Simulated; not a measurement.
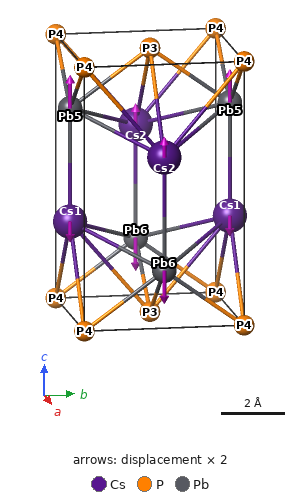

A relaxation of crystalline CsPPb (built on the LiBeP-129 type type). The starting structure is drawn; purple arrows show the displacements (the part carried along by the change of the cell is left out), magnified 2 times.

Style: ball-and-stick. Shown: the cell of the calculation, slightly off an axis.

All numbers below come from an electronic-structure code, DFT, PBEsol, plane waves, PAW. Settings: plane-wave cutoff 420 eV; k-point mesh 4 × 4 × 4; occupations fermi dirac; smearing width 0.03 eV; no spin polarisation; cell and atoms relaxed; force threshold 0.01 eV/Å; at most 120 steps.

### Which element moves most?

Lead: up to 0.55 Å, against 0.35 Å for caesium.

### Describe the change and its energy.

After 6 accepted moves (7 points after the start) the energy has fallen by 2.464 eV per cell of the calculation. The largest force component goes from 2.4 to 0.0075 eV/Å. Pressure: −4.39 GPa at the start and −0.02 GPa at the end. At 1 point the geometry stayed and the basis and grid were re-selected for the new cell (energy shift of 0.9 meV per cell of the calculation at most each time). The largest moves relative to the cell, 0.55 Å, are those of Pb5 and Pb6. Pb5 goes along +c. By element the largest moves are Pb 0.55 Å, Cs 0.35 Å. P stays in place. The volume changes by −8.9 %, with a = b 5.216 → 5.144 Å (−1.4 %), c 8.666 → 8.111 Å (−6.4 %). Near-neighbour distances that change, for instance: Cs1–Pb5 4.940 → 3.726 Å, Cs1–Pb5 (another image) 3.726 → 4.385 Å, Cs1–P3 4.017 → 3.595 Å, P3–Pb5 3.218 → 2.844 Å. New bonds form: Cs1–Pb5 (4.94 → 3.73 Å), Cs2–Pb6 (4.94 → 3.73 Å). Bond angles that change, for instance: Cs1–P3–Cs1 81.0° → 91.4°, Cs1–P3–Cs2 125.3° → 119.2°, Cs1–Pb6–Cs1 144.8° → 140.7°. The space group stays P4/nmm (No. 129). Cost: 24 s on 2 threads of AMD EPYC 7R13 Processor (Zen 3), with other jobs on the host, peak memory 0.59 GiB.
